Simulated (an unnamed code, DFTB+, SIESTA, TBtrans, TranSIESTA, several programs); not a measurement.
# Green-function transport: 1,2-ethanediamine between two Ag chains (relaxed at zero bias, lead layers held), part 5 of 5

A study of how the conductance of 1,2-ethanediamine between two Ag chains (relaxed at zero bias, lead layers held) changes with the level of theory. The current runs along the third cell vector; the first and last atoms are layers of the leads.

SIESTA 5.4.2, the unnamed code, TranSIESTA 5.4.2, TBtrans 5.4.2 and DFTB+ 25.1; PBE, numerical atomic orbitals (DZP), PseudoDojo norm-conserving files converted to PSML; other levels are named step by step (the session's first sound run).

So far, transmission at the Fermi level: step 3 (the same cell by plane waves, PBE) 0.0162; step 6 (TBtrans, PBE PseudoDojo norm-conserving, case PBE, DZP) 0.0121; step 8 (TBtrans, PBE PseudoDojo norm-conserving, case basis SZ) 0.0199.

**12. Transmission at zero bias, case GFN2-xTB**

Level of this step: GFN2-xTB Hamiltonian of the periodic cell between leads' self-energies (DFTB+).

Contents of run.py:

```python
import json, re
import numpy as np
from numpy.linalg import inv, eigh, eigvalsh

Ha = 27.211386
n_lead, slices = 3, [0, 3, 19]      # atoms of a principal layer; first atom of each slice of the device
order = list(range(22))      # atoms of the device by height
energies = np.arange(-2.0125, 2.0125 + 1e-9, 0.025)
eta, temperature, mesh, align = 0.0001, 300, (1, 1), True


def read(path):
    """Blocks (atom, neighbour, cell, matrix) of hamreal1.dat or overreal.dat."""
    words = re.sub(r'#.*', '', open(path).read()).split()
    n = int(words[0])
    norb = [int(w) for w in words[3:1 + 3 * n:3]]
    blocks, i = [], 1 + 3 * n
    while i < len(words):
        a, b, cell = int(words[i]) - 1, int(words[i + 2]) - 1, [int(w) for w in words[i + 3:i + 6]]
        m = np.array(words[i + 6:i + 6 + norb[a] * norb[b]], float).reshape(norb[a], norb[b])
        blocks.append((a, b, cell, m))
        i += 6 + m.size
    return np.r_[0, np.cumsum(norb)], blocks


def matrix(data, k, R):
    """The block between cell 0 and cell R along the current, at wave vector k across it."""
    at, blocks = data
    M = np.zeros((at[-1], at[-1]), complex)
    for a, b, c, m in blocks:
        phase = np.exp(2j * np.pi * (k[0] * c[0] + k[1] * c[1]))
        if c[2] == R:
            M[at[a]:at[a + 1], at[b]:at[b + 1]] += m * phase
        if c[2] == -R and a != b:      # a pair of unlike atoms is listed once
            M[at[b]:at[b + 1], at[a]:at[a + 1]] += m.T * phase.conjugate()
    return M


def fermi_level(folder):
    return float(re.search(r'Fermi level:.*H +(\S+) eV', open(folder + '/detailed.out').read())[1])


def surface(a0, a1):
    es, e, a, b = a0.copy(), a0.copy(), a1[0].copy(), a1[1].copy()
    for _ in range(200):
        g = inv(e)
        ag, bg = a @ g, b @ g
        es, e = es - ag @ b, e - ag @ b - bg @ a
        a, b = -ag @ a, -bg @ b
        if abs(a).max() < 1e-11:
            break
    return inv(es)


files = {f: [read(f'{f}/{x}') for x in ('hamreal1.dat', 'overreal.dat')] for f in ('lead', 'device')}
fermi = fermi_level('device')
at = files['device'][0][0]
cut = [np.concatenate([np.arange(at[a], at[a + 1]) for a in order[i:j]]) for i, j in zip(slices, slices[1:] + [len(order)])]
points = [(i, j) for i in range(mesh[0]) for j in range(mesh[1]) if (i, j) <= (-i % mesh[0], -j % mesh[1])]
weights = [(1 if (i, j) == (-i % mesh[0], -j % mesh[1]) else 2) / (mesh[0] * mesh[1]) for i, j in points]
T, N, top, tail, dropped = np.zeros(len(energies)), np.zeros(len(energies)), np.zeros((3, len(energies))), 0.0, 0.0
for (i, j), w in zip(points, weights):
    k = (i / mesh[0], j / mesh[1])
    H, S = Ha * matrix(files['device'][0], k, 0), matrix(files['device'][1], k, 0)
    (H0, H1, H2), (S0, S1) = [Ha * matrix(files['lead'][0], k, R) for R in range(3)], [matrix(files['lead'][1], k, R) for R in range(2)]
    n = len(H0)
    shift = np.mean(np.diag(H)[:n] - np.diag(H0)).real if align else fermi - fermi_level('lead')
    H0, H1, zero = H0 + shift * S0, H1 + shift * S1, fermi_level('lead') + shift
    tail = max(tail, abs(H2).max())
    dropped = max([dropped] + [abs(H[np.ix_(a, b)]).max() for a, b in zip(cut, cut[2:])])
    for m, e in enumerate(energies):
        z = zero + e + 1j * eta
        a0, up, down = z * S0 - H0, z * S1 - H1, z * S1.conj().T - H1.conj().T
        sl, sr = down @ surface(a0, (down, up)) @ up, up @ surface(a0, (up, down)) @ down
        gl, gr = 1j * (sl - sl.conj().T), 1j * (sr - sr.conj().T)
        A = (zero + e) * S - H
        g = g1 = inv(A[np.ix_(cut[0], cut[0])] - sl)
        for a, b in zip(cut, cut[1:]):
            v = A[np.ix_(a, b)]
            g = inv(A[np.ix_(b, b)] - v.conj().T @ g @ v - (sr if b is cut[-1] else 0))
            g1 = -g1 @ v @ g
        x, u = eigh(gl)
        root = u * np.sqrt(x.clip(0))
        t = eigvalsh(root.conj().T @ g1 @ gr @ g1.conj().T @ root)[::-1].clip(0)
        bulk = inv(a0 - sl - sr)
        T[m] += w * t.sum()
        N[m] += w * np.trace(gl @ bulk @ gr @ bulk.conj().T).real
        top[:, m] += w * t[:3]

print(f'orbitals: device {at[-1]}, principal layer {n}; slices {len(cut)}; k points {len(points)}')
print(f'Fermi level of the device cell {fermi:.4f} eV; shift of the lead {shift:.4f} eV; zero of energy (Fermi level of the lead) {zero:.4f} eV')
print(f'largest element left out: past the next layer of the lead {tail:.1e} eV, between slices {dropped:.1e} eV')
print('  E-E_F (eV)   T (one spin)   channels   three largest eigenchannels')
for row in zip(energies, T, N, *top):
    print('%10.3f  %12.4e  %9.4f  %10.3e %10.3e %10.3e' % row)
kT = 8.617333e-5 * temperature
fine = np.linspace(energies[0], energies[-1], 6001)
y = np.exp(np.interp(fine, energies, np.log(T + 1e-30)))
f = 1 / (1 + np.exp(np.clip(fine / kT, -200, 200)))
G = np.trapezoid(y * f * (1 - f) / kT, fine)
seebeck = -np.trapezoid(y * f * (1 - f) / kT * fine, fine) / (G * temperature) * 1e6
print(f'conductance at {temperature} K: {G:.5g} G0 a cell; thermopower {seebeck:.4g} uV/K')
json.dump(dict(E=energies.tolist(), T=T.tolist(), N=N.tolist(), top=top.tolist(), G=G, seebeck=seebeck, tail=tail, dropped=dropped,
               shift=shift, orbitals=int(at[-1]), lead=n), open('result.json', 'w'))
```

Contents of device/dftb_in.hsd:

```
Geometry = GenFormat {
  <<< "geo.gen"
}
Hamiltonian = xTB {
  Method = "GFN2-xTB"
  SccTolerance = 1e-06
  MaxSccIterations = 300
  Mixer = Broyden {
    MixingParameter = 0.1
  }
  Filling = Fermi {
    Temperature [K] = 300
  }
  KPointsAndWeights = SupercellFolding {
    1 0 0
    0 1 0
    0 0 2
    0.0 0.0 0.0
  }
  ReadInitialCharges = Yes
}
Options {
  ReadChargesAsText = Yes
  WriteRealHS = Yes
}
ParserOptions {
  ParserVersion = 14
}
```

On the command line:

```sh
> (cd lead && OMP_NUM_THREADS=2 dftb+ > dump.out)
> (cd device && OMP_NUM_THREADS=2 dftb+ > dump.out)
> OMP_NUM_THREADS=1 python run.py
```

The log of the run:

```text
orbitals: device 114, principal layer 27; slices 3; k points 1
Fermi level of the device cell -8.8291 eV; shift of the lead 2.0433 eV; zero of energy (Fermi level of the lead) -8.9058 eV
largest element left out: past the next layer of the lead 8.8e-03 eV, between slices 0.0e+00 eV
  E-E_F (eV)   T (one spin)   channels   three largest eigenchannels
    -2.013    3.3871e-03     0.9997   3.387e-03  7.199e-19  3.095e-26
    -1.988    3.2221e-03     0.9997   3.222e-03  6.050e-19  4.336e-19
    -1.963    3.0785e-03     0.9997   3.078e-03  5.151e-19  2.916e-22
    -1.938    2.9522e-03     0.9997   2.952e-03  4.448e-19  4.326e-19
    -1.913    2.8404e-03     0.9997   2.840e-03  3.870e-19  2.780e-22
[... further lines left out ...]
     1.912    1.8388e-03     0.9999   1.839e-03  3.795e-19  1.441e-19
     1.937    1.8393e-03     0.9999   1.839e-03  1.983e-19  1.891e-19
     1.962    1.8389e-03     0.9999   1.839e-03  2.813e-19  2.636e-19
     1.987    1.8376e-03     0.9999   1.838e-03  3.813e-19  3.696e-19
     2.012    1.8355e-03     0.9999   1.836e-03  5.333e-19  5.216e-19
conductance at 300 K: 0.0013726 G0 a cell; thermopower 8.951 uV/K
```

One spin. Table of transmission by energy, zero at the Fermi level:

```csv
energy (eV),transmission
-1.9875,0.00322
-1.7625,0.00235
-1.5125,0.00162
-1.2625,4.9e-4
-1.1625,0.663
-1.0375,0.869
-1.0125,0.0645
-0.7625,0.00452
-0.5125,0.00205
-0.2625,0.00725
-0.0125,0.00140
0.2375,0.00106
0.5125,0.00109
0.7375,0.00118
0.9875,0.00134
1.2375,0.00153
1.4875,0.00170
1.7375,0.00181
1.9875,0.00184
```

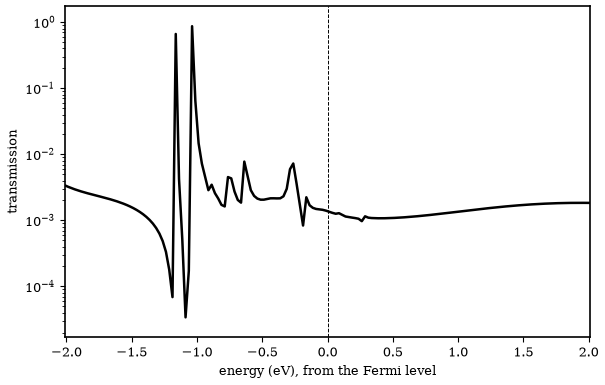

Transmission, plotted against energy.

The conductance is 0.00137 G0, 0.11 times that of the case PBE, DZP. The largest eigenchannels at the Fermi level pass 0.0013 and 5.1e-5. The thermopower is positive, since T(E) falls through the Fermi level.

**13. The ladder of levels**

This step: transmission of one junction over levels of basis, functional and code, with cost (several programs post-processed).

The levels are set side by side. They share one geometry, unless a row names other leads, so they differ by the settings that each row names.

Times from shared hosts. Ladder, by row:

```csv
level,program,"T at E_F, sum over listed spins",conductance (G0),r.m.s. of T(E) from the first row,"core-minutes, all zero-bias steps"
plane waves,unnamed code,0.01619,-,0,70.62
"PBE, DZP",TBtrans,0.01214,0.01216,0.262,-
basis SZ,TBtrans,0.01989,0.0199,0.2311,-
GFN1-xTB,DFTB+,1.65e-4,2.05e-4,0.2699,-
GFN2-xTB,DFTB+,0.001374,0.001373,0.277,-
```

1e-10 stands for smaller values and for energies where a level's lead has no channel. Table of transmission by energy, zero at the Fermi level:

```csv
energy (eV),plane waves,"PBE, DZP",basis SZ,GFN1-xTB,GFN2-xTB
-2.000,0.0140,0.00555,0.0122,0.00387,0.00330
-1.850,8.2e-5,0.00360,0.00440,0.129,0.00261
-1.650,1.0e-10,0.00945,0.00221,0.00114,0.00204
-1.500,1.0e-10,2.9e-4,0.00441,7.1e-4,0.00157
-1.150,1.0e-10,1.0e-10,0.131,1.0e-10,0.334
-1.000,0.0159,0.0327,0.0131,1.0e-10,0.0396
-0.500,0.0161,0.0181,0.00624,1.0e-10,0.00205
0.000,0.0162,0.0121,0.0199,1.6e-4,0.00137
0.500,0.00850,0.0116,0.0302,1.4e-4,0.00109
1.000,0.00306,0.0139,0.0444,1.2e-4,0.00135
1.500,0.0694,0.0196,0.0739,1.0e-10,0.00171
1.750,0.992,0.0252,0.108,1.0e-10,0.00181
2.000,0.802,0.0345,0.185,0.0134,0.00184
```

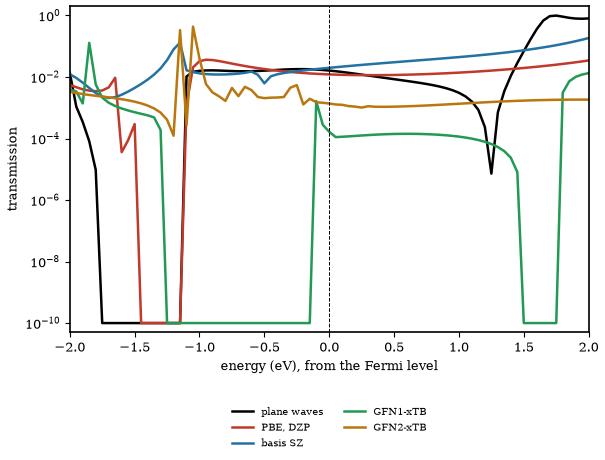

Transmission against energy.

**14. Summary of results**

```
conductance, PBE, DZP                                                                : 0.0122 G₀
conductance, basis SZ                                                                : 0.0199 G₀
conductance, GFN1-xTB                                                                : 2.1e-4 G₀
conductance, GFN2-xTB                                                                : 0.00137 G₀
largest force component left on a free atom in the relaxation shown, at its settings : 0.0412 eV/Å
```

GFN1-xTB (0.42 eV) and GFN2-xTB (2.0 eV) needed a shift of over 0.3 eV to line the lead's levels up with the cell's. The conductance is 0.0122 G0 by PBE, DZP and spans 2.1e-4 (GFN1-xTB) to 0.0199 G0 (basis SZ) over the 4 levels of the ladder counted here; side tests aren't counted. So the choice decides the result. In the case PBE, DZP the junction passes 1.2 % of what the lead's channels allow, which is tunnelling. Among rungs that give a conductance, no other level comes within 10 % of the conductance by PBE, DZP. Plane waves give T(E_F) = 0.0162 against 0.0121 by PBE, DZP, a ratio of 0.75; the plane-wave run is a periodic cell with wider smearing, so basis and boundary both enter. The open region's charge is off by over 0.1 electron in 1 of the runs shown, so levels there can be shifted. Semilocal functionals misplace molecular levels, as a rule towards the Fermi level. A band edge of the lead lies within 0.04 eV of the Fermi level in the case GFN1-xTB, so small shifts move those values. The leads are evenly spaced chains of single atoms, an idealisation: real ones can dimerise or buckle, and some carry moments. The tight-binding rungs are rough beside density functional theory. Of the session's 15 records, 3 are not shown: repeated electrode runs and relaxations, cycles of the same form as earlier ones, some side tests of settings, or summaries that rest on unsound runs.

[Logs are printed without paths, hosts, clocks, repeated set-up lines and the standing remarks that a program may print on its own settings, such as how far it seeks lower states.]

[Hosts, paths, dates, database ids (printed as entryN), source tags and the programs' standing remarks are cut or masked in the printed files.]

[The hand estimate by Mott's formula is printed only where it lies within 25 % of the full integral.]
